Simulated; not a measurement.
# 1T-SnCl₂ monolayer: electron bands in an electric field

1T-SnCl₂ monolayer, a = 4.230 Å in the plane. Computed with PBE (a plane-wave cutoff of 420 eV and 18 × 18 × 1 k-points). The field stands at right angles to the layer. Each panel has its zero at its own valence-band top.

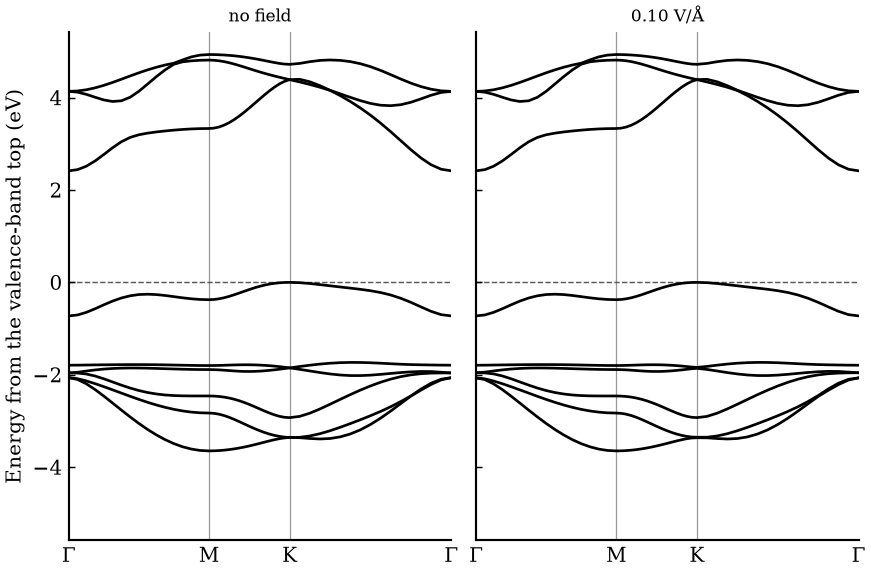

| field | gap on the path (eV) | smallest vertical gap (eV) | valence top | conduction bottom |
| --- | --- | --- | --- | --- |
| no field | 2.42 | 3.14 | K | Γ |
| 0.10 V/Å | 2.42 | 3.14 | K | Γ |

The gap on this path changes by less than 0.01 eV. PBE as a rule gives too small a gap, so the measured one is probably larger. Spin–orbit coupling is left out.

Measured cost of the runs behind these results (PBE-D3(BJ), SnCl2, 3 atoms, k-mesh 18×18×1, cutoff 420 eV), all on 2 threads of Intel Xeon Platinum 8488C (Sapphire Rapids), shared host:

| run | wall time |
| --- | --- |
| SCF, bands and DOS | 13 s |
| SCF and bands | 13 s |
